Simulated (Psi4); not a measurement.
**VOF3 (SMILES [O]=[V]([F])([F])[F]) at M06-L/def2-SVP**

Aim: the vertical singlet–triplet gap of VOF3 at M06-L/def2-SVP, from 2 runs. 

The calculation is run with Psi4 1.11.

## 1. The structure to begin with

The species is VOF3 (5 atoms), meant as a singlet with charge 0. SMILES: `[O]=[V]([F])([F])[F]`. The shape is that of a PBE0-D4/def2-TZVP optimisation.

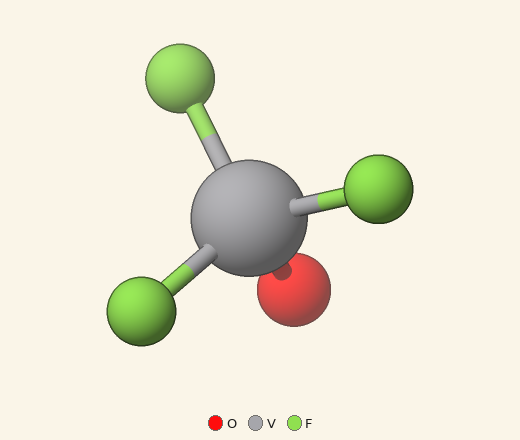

Viewed from a chosen angle; oxygen red, vanadium grey, fluorine green.

## 2. Energy and gradient at M06-L/def2-SVP

f3ov.json reads:

```json
{
 "schema_name": "qcschema_input",
 "schema_version": 1,
 "molecule": {
  "schema_name": "qcschema_molecule",
  "schema_version": 2,
  "symbols": ["O", "V", "F", "F", "F"],
  "geometry": [1.08621458, -1.65672289, 2.19321614, 0.03080254, -0.04610932, 0.00907069, -2.62180603, 1.4841909, 1.05219951, -0.69409641, -2.01085757, -2.45664396, 2.29318265, 2.09022607, -0.87607703],
  "molecular_charge": 0,
  "molecular_multiplicity": 1,
  "fix_symmetry": "c1",
  "fix_com": true,
  "fix_orientation": true
 },
 "driver": "gradient",
 "model": {
  "method": "m06-l",
  "basis": "def2-SVP"
 },
 "keywords": {
  "puream": true,
  "e_convergence": 1e-09,
  "d_convergence": 1e-08,
  "scf_type": "pk",
  "dft_radial_points": 99,
  "dft_spherical_points": 590,
  "scf_properties": ["MAYER_INDICES", "WIBERG_LOWDIN_INDICES", "LOWDIN_CHARGES"]
 }
}
```

Run with:

```bash
$ psi4 --qcschema f3ov.json -n 1 --memory 1600MB
```

stdout, cut to the lines that bear on the results:

```text
[...]
  Running in c1 symmetry.
[...]
  Nuclear repulsion =  344.146384054209477
[...]
  Multiplicity = 1
[...]
  Nalpha       = 29
  Nbeta        = 29
[...]
    Number of basis functions: 87
[...]
   @RKS iter   1: -1318.18423573027144   -6.08346e-01   1.10633e-02 ADIIS/DIIS
[...]
   @RKS iter  13: -1318.49186881448259   -5.29781e-11   7.78241e-09 DIIS
[...]
    Orbital Energies [Eh]
    ---------------------
    Doubly Occupied:
       1A   -196.594845     2A    -24.539219     3A    -24.539184
       4A    -24.539176     5A    -22.365733     6A    -19.049762
       7A    -18.814599     8A    -18.814599     9A    -18.808585
      10A     -2.763686    11A     -1.786689    12A     -1.782500
      13A     -1.782497    14A     -1.158714    15A     -1.150195
      16A     -1.150188    17A     -0.932499    18A     -0.474402
      19A     -0.474390    20A     -0.464547    21A     -0.456105
      22A     -0.456085    23A     -0.434297    24A     -0.418587
      25A     -0.418571    26A     -0.404771    27A     -0.385764
      28A     -0.367051    29A     -0.367050
[...]
  @RKS Final Energy: -1318.49186881448259
   => Energetics <=
    Nuclear Repulsion Energy =            344.1463840542094772
    One-Electron Energy =               -2500.1792445023170330
    Two-Electron Energy =                 922.6594777284708471
    DFT Exchange-Correlation Energy =     -85.1184860948460482
    Empirical Dispersion Energy =           0.0000000000000000
    VV10 Nonlocal Energy =                  0.0000000000000000
    Total Energy =                      -1318.4918688144825865
[...]
 Multipole Moments:
 ------------------------------------------------------------------------------------
     Multipole            Electronic (a.u.)      Nuclear  (a.u.)        Total (a.u.)
 ------------------------------------------------------------------------------------
 L = 1.  Multiply by 2.5417464519 to convert [e a0] to [Debye]
 Dipole X            :         -0.2486167            0.1936969           -0.0549198
 Dipole Y            :          0.3259831           -0.2422629            0.0837202
 Dipole Z            :          2.6565846           -2.7703383           -0.1137537
 Magnitude           :                                                    0.1515426
[...]
  -Total Gradient:
     Atom            X                  Y                   Z
    ------   -----------------  -----------------  -----------------
       1       -0.006657050049     0.010151930358    -0.013769001277
       2        0.005156714854    -0.007876865701     0.010621735223
       3        0.002739585688    -0.001718024218    -0.000805416272
       4        0.000916098302     0.001770115996     0.002594662775
       5       -0.001965109797    -0.002128486176     0.001115824017
[...]
```

The result, in JSON:

```text
{
 "driver": "gradient",
 "model": {
  "method": "m06-l",
  "basis": "def2-SVP"
 },
 "success": true,
 "return_result": [-0.0066570500491667794, 0.0101519303584518, -0.013769001277295856, 0.005156714854092609, -0.007876865700817373, 0.01062173522342294, 0.002739585687893592, -0.0017180242178703176, -0.0008054162718915958, 0.0009160983020105595, 0.0017701159963813135, 0.0025946627746626094, -0.0019651097971425113, -0.002128486175741004, 0.001115824016924824],
 "properties": {
  "calcinfo_nbasis": 87,
  "calcinfo_nmo": 87,
  "calcinfo_nalpha": 29,
  "calcinfo_nbeta": 29,
  "calcinfo_natom": 5,
  "nuclear_repulsion_energy": 344.1463840542095,
  "return_energy": -1318.4918688144826,
  "return_gradient": [-0.0066570500491667794, 0.0101519303584518, -0.013769001277295856, 0.005156714854092609, -0.007876865700817373, 0.01062173522342294, 0.002739585687893592, -0.0017180242178703176, -0.0008054162718915958, 0.0009160983020105595, 0.0017701159963813135, 0.0025946627746626094, -0.0019651097971425113, -0.002128486175741004, 0.001115824016924824],
  "scf_one_electron_energy": -2500.179244502317,
  "scf_two_electron_energy": 922.6594777284708,
  "scf_xc_energy": -85.11848609484605,
  "scf_dipole_moment": [-0.05491979975965294, 0.08372019430967975, -0.11375371562425807],
  "scf_total_energy": -1318.4918688144826,
  "scf_total_gradient": [-0.0066570500491667794, 0.0101519303584518, -0.013769001277295856, 0.005156714854092609, -0.007876865700817373, 0.01062173522342294, 0.002739585687893592, -0.0017180242178703176, -0.0008054162718915958, 0.0009160983020105595, 0.0017701159963813135, 0.0025946627746626094, -0.0019651097971425113, -0.002128486175741004, 0.001115824016924824],
  "scf_iterations": 13
 }
}
```

Wall time 20 s (1 thread of Intel Xeon 6975P-C (Granite Rapids), shared host); peak memory 0.95 GiB.

## 3. The triplet

job.dat reads:

```
memory 1.6 GB

molecule m {
  0 3
  O
  V 1 1.540848
  F 2 1.711974 1 108.48036
  F 2 1.711908 1 108.48189 3 -120.00271
  F 2 1.711934 1 108.48329 4 -119.99796
  units angstrom
  symmetry c1
}

set basis def2-SVP
set reference uks
set puream true
set e_convergence 1e-09
set d_convergence 1e-08
set scf_type pk
set dft_radial_points 99
set dft_spherical_points 590
set maxiter 200

e_tot, wfn = gradient('m06-l', return_wfn=True)
oeprop(wfn, 'MAYER_INDICES', 'WIBERG_LOWDIN_INDICES', 'MULLIKEN_CHARGES', title='M06-L')
```

Run with:

```bash
$ psi4 job.dat job.out -n 1
```

job.out, cut to the lines that bear on the results:

```text
[...]
  Running in c1 symmetry.
[...]
  Nuclear repulsion =  344.146307530627325
[...]
  Multiplicity = 3
[...]
  Nalpha       = 30
  Nbeta        = 28
[...]
    Number of basis functions: 87
[...]
   @UKS iter   1: -1318.17165733126444   -5.95768e-01   7.08714e-03 ADIIS/DIIS
[...]
   @UKS iter  42: -1318.32480747406271   -2.84217e-11   8.64485e-09 DIIS
[...]
   @S^2 Observed:                2.005691064E+00
[...]
  @UKS Final Energy: -1318.32480747406271
   => Energetics <=
    Nuclear Repulsion Energy =            344.1463075306273254
    One-Electron Energy =               -2501.7545295100458134
    Two-Electron Energy =                 924.5547186589855073
    DFT Exchange-Correlation Energy =     -85.2713041536297851
    Empirical Dispersion Energy =           0.0000000000000000
    VV10 Nonlocal Energy =                  0.0000000000000000
    Total Energy =                      -1318.3248074740627089
[...]
 Multipole Moments:
 ------------------------------------------------------------------------------------
     Multipole            Electronic (a.u.)      Nuclear  (a.u.)        Total (a.u.)
 ------------------------------------------------------------------------------------
 L = 1.  Multiply by 2.5417464519 to convert [e a0] to [Debye]
 Dipole X            :          0.1094590            0.0000119            0.1094708
 Dipole Y            :         -0.1101401           -0.0000044           -0.1101445
 Dipole Z            :          0.8416950           -1.1630777           -0.3213827
 Magnitude           :                                                    0.3569349
[...]
  -Total Gradient:
     Atom            X                  Y                   Z
    ------   -----------------  -----------------  -----------------
       1        0.004763345125    -0.003568824949     0.222553443555
       2       -0.007242234438     0.005771572786    -0.201575691170
       3       -0.000322147772     0.023630471795    -0.008546699335
       4        0.023655230423    -0.013730091408    -0.003746597557
       5       -0.020662048409    -0.011859824323    -0.008010825032
[...]
```

Run time: 64 s. Hardware: 1 thread of Intel Xeon 6975P-C (Granite Rapids), shared host; peak memory 0.94 GiB.

## 4. Summary of results

At M06-L/def2-SVP:

| quantity | value |
| --- | --- |
| singlet: total energy | -1318.49187 Eh |
| singlet: dipole moment | 0.39 D |
| singlet: HOMO energy | -9.99 eV |
| singlet: LUMO energy | -5.04 eV |
| singlet: HOMO–LUMO gap | 4.95 eV |
| singlet: largest force on an atom | 0.944 eV/Å |
| triplet: total energy | -1318.32481 Eh |
| triplet: dipole moment | 0.91 D |
| triplet: HOMO energy (highest over α and β) | -4.82 eV |
| triplet: ⟨S²⟩ | 2.006 |
| triplet: largest force on an atom | 11.448 eV/Å |
| vertical energy of the triplet above the singlet | 4.546 eV |

In words: At this shape the triplet lies 4.55 eV (105 kcal/mol) above the singlet. The largest force (singlet) is 0.94 eV/Å: the shape isn't a stationary point for this species at this level.
